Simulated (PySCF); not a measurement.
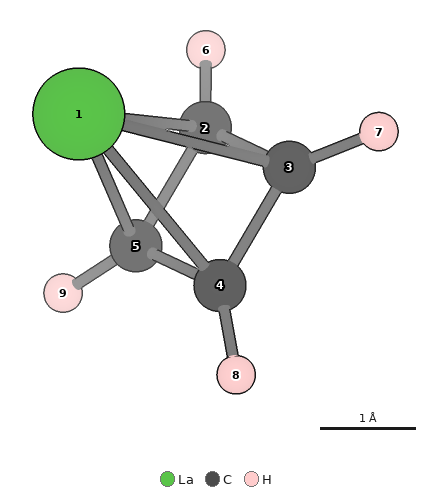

*The input geometry (ball-and-stick view, seen at a tilt; atoms are numbered from 1 in the order of the input). Sticks mark near contacts.*

Bond lengths as drawn: C–C 1.45 Å, C–H 1.09 Å and C–La 2.53 Å.

Run report: C4H4La (charge +1), single-point calculation

C4H4La, charge +1, computed with RKS PBE0, La def2-SVP with ECP46, C def2-SVP, H def2-SVP; non-relativistic Hamiltonian with a scalar-relativistic core potential; density fitting (PySCF 2.14.0).

It belongs to a series of runs on one base structure; here: finer grid at the relaxed geometry.

Input:
```python
mol = gto.M(atom='''
La    -0.00000    -0.00000    -0.57262
C      1.02362    -0.00000     1.73876
C      0.00000     1.02362     1.73876
C     -1.02362     0.00000     1.73876
C     -0.00000    -1.02362     1.73876
H      2.10630    -0.00000     1.88340
H      0.00000     2.10630     1.88340
H     -2.10630     0.00000     1.88340
H     -0.00000    -2.10630     1.88340''',
    basis={'La': 'def2-SVP', 'C': 'def2-SVP', 'H': 'def2-SVP'},
    ecp={'La': 'def2-SVP'},
    charge=1, spin=0)
mf = dft.RKS(mol, xc='PBE0')
mf.grids.atom_grid = (75, 302)  # f atoms: at least (60, 302), unpruned
mf = mf.density_fit()  # La def2-universal-JKFIT, C def2-universal-JKFIT, H def2-universal-JKFIT
mf.conv_tol = 1e-09; mf.max_cycle = 55
mf.kernel(dm0)
```

The script is an equivalent of the set-up of the self-consistent field. The run itself was carried out by a driver, which started from the orbitals of the step before it where there was one and computed the further properties.

Run on 2 threads of Arm Neoverse V1, 24 GiB of memory available, shared host.

Command:
```bash
OMP_NUM_THREADS=2 python <driver script>
```

Log:
```
init E= -185.821824005786
  HOMO = -0.359067637074792  LUMO = -0.230846916609679  gap/eV = 3.48906
cycle= 1 E= -185.821824009605  delta_E= -3.82e-09  |g|= 2.11e-05  |ddm|= 0.0004
  HOMO = -0.359063696406279  LUMO = -0.230847462764063  gap/eV = 3.48894
cycle= 2 E= -185.82182400928  delta_E= 3.25e-10  |g|= 3.82e-05  |ddm|= 7.06e-05
  HOMO = -0.359066106307914  LUMO = -0.230846166850622  gap/eV = 3.48904
cycle= 3 E= -185.82182400974  delta_E= -4.6e-10  |g|= 5.15e-06  |ddm|= 4.91e-05
  HOMO = -0.359065623823816  LUMO = -0.230847124370203  gap/eV = 3.48900
Extra cycle  E= -185.821824009709  delta_E= 3.07e-11  |g|= 1.08e-05  |ddm|= 2.23e-05
converged SCF energy = -185.821824009709
```

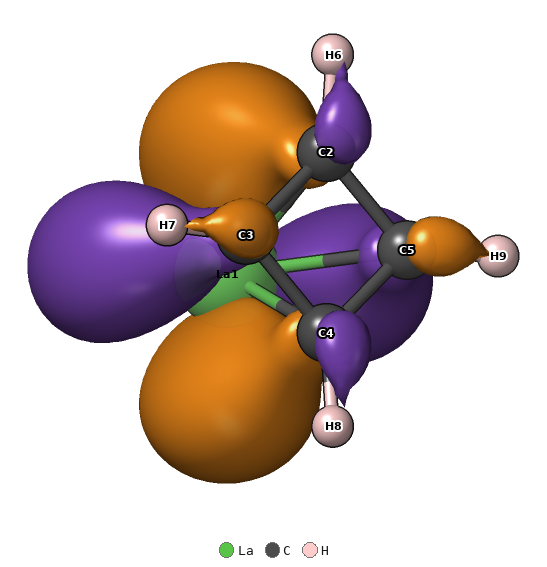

*The LUMO at ±0.1 Å⁻³ᐟ² (orange and purple are the two phases), seen at a tilt.*

It lies mainly on La1 (85 %). Its energy is −6.28 eV.

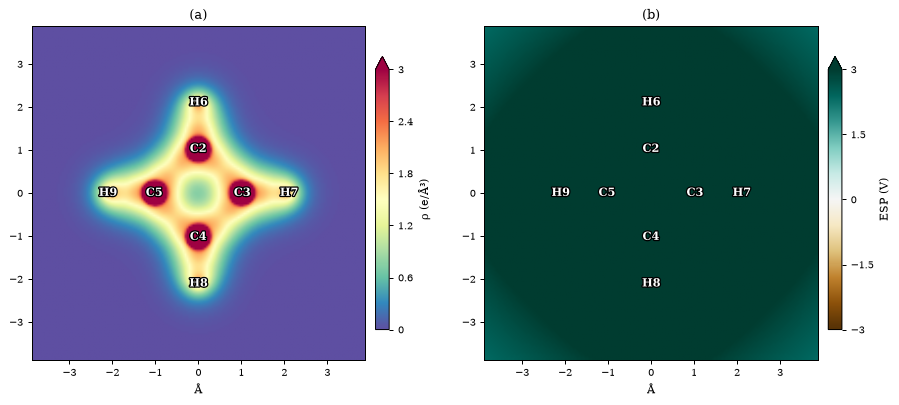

*(a) electron density; (b) electrostatic potential on the plane of atoms C2, C3 and C4.*

Atoms in the plane: C and H. C–C (1.45 Å): ρ is about 1.8 e/Å³ halfway. C–H (1.09 Å): ρ is about 2 e/Å³ halfway. The potential has no marked negative region in this plane.

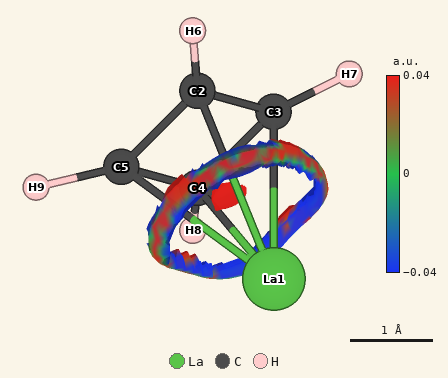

*Non-covalent interaction (NCI) plot: the surface where the reduced density gradient is 0.5, for densities under 0.05 a.u., coloured by sign(λ₂)ρ; seen at an oblique angle.*

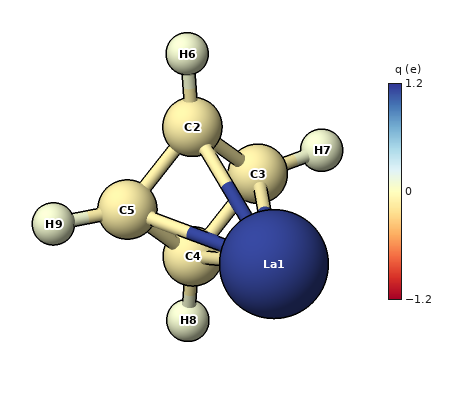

*Mulliken charges, as the colour of each atom (ball-and-stick view, seen at a tilt; atoms are numbered from 1 in the order of the input; Mulliken charges depend strongly on the basis).*

By element: La +1.13, C −0.11 and H +0.08 e.

Summary:

| quantity | value |
| --- | --- |
| outcome | converged |
| total energy | −185.821824 hartree |
| HOMO | −9.77 eV |
| LUMO | −6.28 eV |
| largest force (length of the vector) | 0.005 eV/Å |
| wall time | 17 s (CPU time 34 s) |
| peak memory | 1.4 GiB |
